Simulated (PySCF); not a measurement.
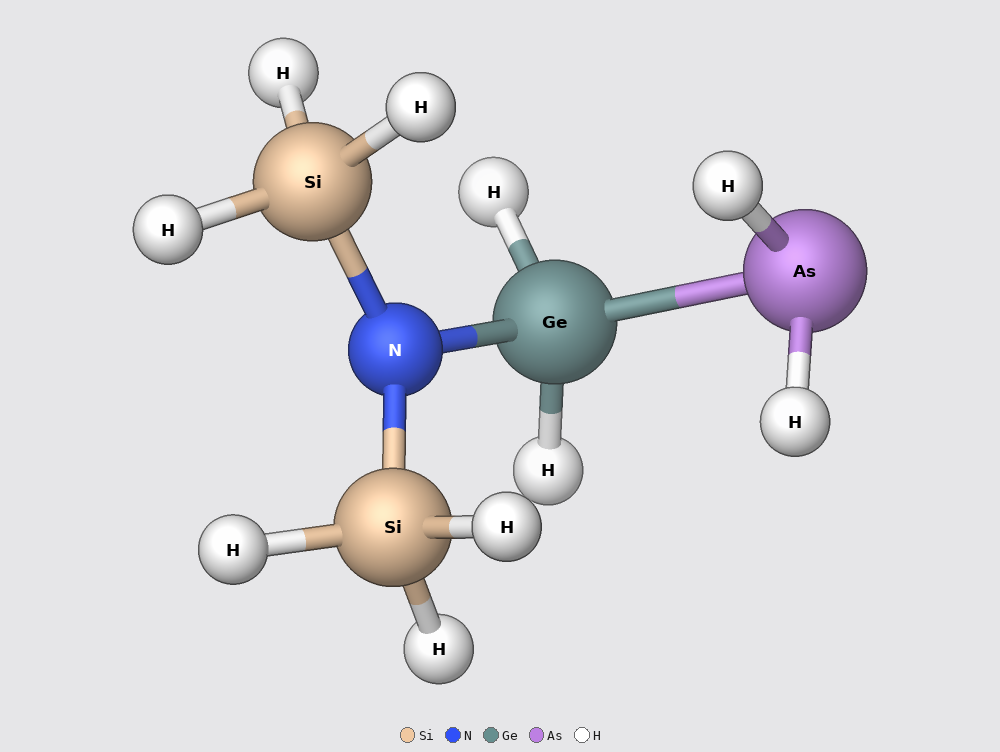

The computed structure is the end point of a GFN2-xTB optimisation. No frequency run is at hand to confirm it as a minimum. Properties computed with B3LYP/def2-SVPD, gas phase (PySCF 2.14.0). Excitations: vertical, linear response.

Estimate the lowest vertical singlet excitation.

Answer. 5.49 eV.

Give the dipole moment at this level.

Answer. 0.39 D.

Give the mean static polarisability at this level.

Answer. 122.7 bohr³.

Estimate the LUMO energy (Kohn–Sham orbital).

Answer. −0.50 eV.

The geometry is semi-empirical. Around As, Ge, Si such bond lengths and angles can be off by a tenth of an ångström or more and by several degrees, and values that hang on the shape move with them.

The TDDFT B3LYP/def2-SVPD run behind this (15 atoms in its input) took 80 s on one thread of Arm Neoverse N1, with a peak memory of 0.93 GiB. The host was shared with other jobs.
